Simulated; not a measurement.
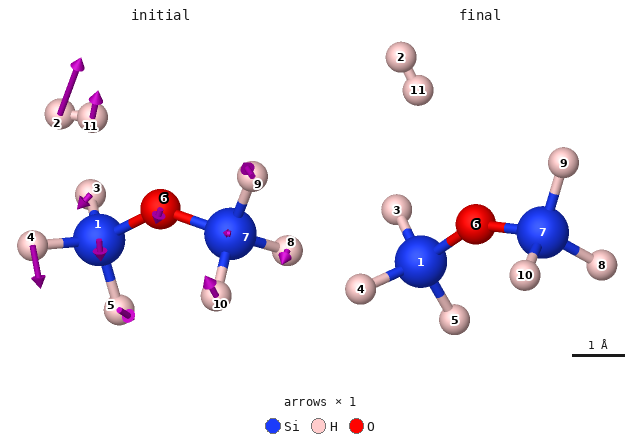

The structure of Si2H8O before (left) and after (right) a relaxation, at one scale. The purple arrows give the displacements, at their true length.

Style: ball-and-stick. Shown at a tilt.

The run was meant to prepare an end point of a later path (reaction) calculation, from a guessed geometry; whether the relaxed structure still is that end point isn't judged here.

Theory: RKS B3LYP/6-31G*.

Input file:
```yaml
crystal:
  periodic: [false, false, false]
  atoms:
    - { symbol: Si, position_ang: [-0.244131, -0.119427, -0.403239] }
    - { symbol: H, position_ang: [-0.116344, 0.760163, 2.114684] }
    - { symbol: H, position_ang: [0.900347, -0.744618, 0.30155] }
    - { symbol: H, position_ang: [-0.074508, 1.354384, -0.427427] }
    - { symbol: H, position_ang: [-0.259843, -0.613136, -1.808703] }
    - { symbol: O, position_ang: [-1.678525, -0.535769, 0.34217] }
    - { symbol: Si, position_ang: [-3.190216, -1.113072, -0.004006] }
    - { symbol: H, position_ang: [-3.130748, -2.53333, -0.445032] }
    - { symbol: H, position_ang: [-4.013081, -1.021594, 1.227734] }
    - { symbol: H, position_ang: [-3.834846, -0.312676, -1.081659] }
    - { symbol: H, position_ang: [-0.751005, 0.446274, 2.101129] }
basis:
  gaussian: { orbitals: "6-31G*" }
hamiltonian:
  xc: b3lyp
relax:
  f_tol: 0.03
  max_steps: 50
output:
  orbitals: {}
```

Command:
```bash
dft run input.yaml --threads 1 --pin off --max-ram 2048MiB --backend cpu --events-out ev --progress --plain --runs-dir out
```

Q: What changed between the two?

A: Over 20 accepted moves (22 points after the start) the energy falls by 4.69 kcal/mol. Largest force component: 1.3 eV/Å at the start, 0.027 eV/Å at the end. The line search rejected the trial steps at points 11, 17 of the run, counted from 0. The forces were under the threshold at step 9 (counted from 0), but the run went on from there. The atom that moves furthest after the best rigid fit is H2 (1.45 Å). By element the largest moves are H 1.45 Å, Si 0.49 Å, O 0.38 Å. Some distances before and after: H2–H11 0.708 → 0.743 Å, Si1–O6 1.669 → 1.653 Å. Bond angles that change, for instance: Si1–O6–Si7 141.1° → 147.9°. Among other motions, groups turn about Si1–O6 by about 20°.

Limits of the set-up: the start holds two separate molecules, 2.2 Å apart at their closest, whose relative position is a soft coordinate and is computed without a dispersion correction.

Cost: the B3LYP/6-31G* relaxation behind this (11 atoms in its input) took 69 s (wall time) on one thread of Arm Neoverse V1, with a peak memory of 0.13 GiB. The host was shared, and the program was a development build.
